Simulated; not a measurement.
**Run report: Pr, atomic calculation**

- system: a free Pr atom in the configuration [Xe] 4f2 5d1 6s2.
- method: scalar-relativistic Kohn-Sham, SCAN, spin-unpolarised, spherical densities, finite nucleus (the in-house radial solver)

Summary:

```
                       quantity                      value
                        outcome                  converged
                   total energy         −9238.3966 hartree
                 kinetic energy          9811.6565 hartree
        electron–nucleus energy        −22398.3293 hartree
                 Hartree energy          3564.7795 hartree
    exchange–correlation energy        −216.503197 hartree
radius at density 0.001 e/bohr³                  5.43 bohr
                 SCF iterations                         17
                       hardware  1 CPU thread, shared host
```

The input:
```
Z 59
configuration [Xe] 4f2 5d1 6s2
relativity scalar-relativistic
functional scan,scan
spin unpolarised
nucleus finite rms 4.8919 fm
c 137.035999084
```

Energies in input and log are in hartree, lengths in bohr (the nuclear radius in fm).

The program's output:
```
1s      1   2.0000       -1539.26910337
2s      1   2.0000        -248.58868042
2p      1   6.0000        -222.30514253
3s      1   2.0000         -54.17347420
3p      1   6.0000         -45.78406976
3d      1  10.0000         -34.02950060
4s      1   2.0000         -11.09337507
4p      1   6.0000          -8.33060988
4d      1  10.0000          -4.37129303
4f      1   2.0000          -0.21414279
5s      1   2.0000          -1.59661834
5p      1   6.0000          -0.90916909
5d      1   1.0000          -0.10590880
6s      1   2.0000          -0.14458986
Etot -9238.396551010921
Ekin 9811.65647783135
Encl -22398.329302260114
Eh 3564.7794707938574
Exc -216.50319737601365
err 5.611918695474344e-06
it 17
```

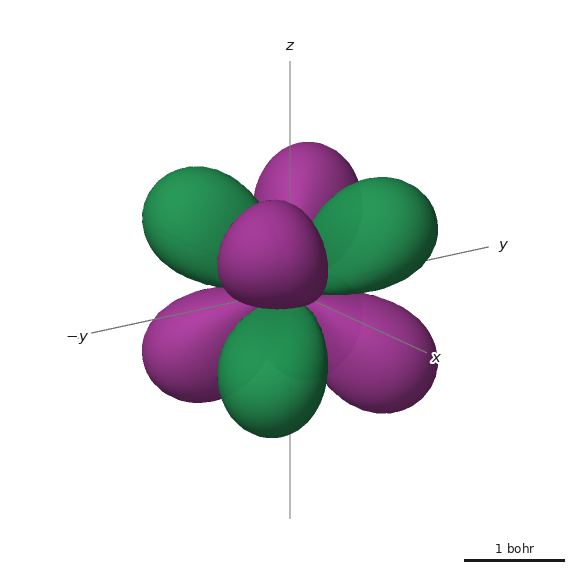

One occupied orbital is shown. The surface of constant |ψ| that holds about 80 % of the electron is drawn, green where ψ is positive and pink where it is negative. The radial function comes from the spherical calculation and is multiplied by a real spherical harmonic; the overall sign is chosen so that the largest lobe of P(r) is positive; at the scalar-relativistic level it is the large component. It is 4f(xyz). It has the three coordinate planes as nodes and no radial node. The maximum of P² lies at 0.677 bohr, ⟨r⟩ = 1.05 bohr, 90 % of the charge lies within 1.81 bohr, and the eigenvalue is −5.83 eV, with 2 electrons in the shell.

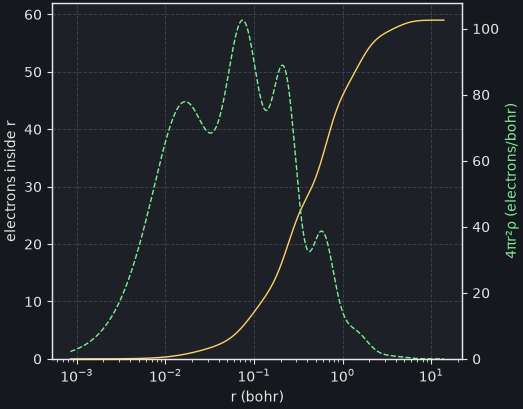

The number of electrons inside radius r (solid) and the radial density 4πr²ρ (dashed). The count levels off at 59 electrons. Half of them lie within 0.437 bohr, 90 % within 1.79 bohr and 99 % within 5.13 bohr. The radial density has minima at 0.0323, 0.137 and 0.421 bohr, where the count stands at 2.0, 11.1 and 29.0; these part the shells that the density resolves.

Cost: the run behind this took 0.24 s of wall time on one thread (processor not recorded).
